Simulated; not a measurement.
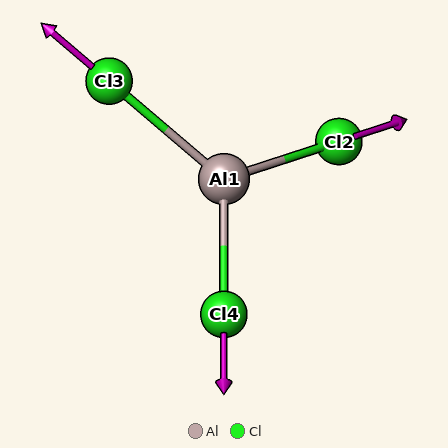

The arrows show one normal mode. Harmonic vibrations computed with RKS PBE0-D4/def2-TZVP at a stationary point of the same level.

**What kind of motion is it?**

Mostly in-phase stretching of 3 Al–Cl bonds.

**At what wavenumber does it lie?**

386 cm⁻¹; it is mode 4 of 6 counted from the lowest.

The PBE0-D4/def2-TZVP vibrational analysis behind this (4 atoms in its input) took 17 s on 4 threads of AMD EPYC 7R13. The host was shared, and the program was a development build.
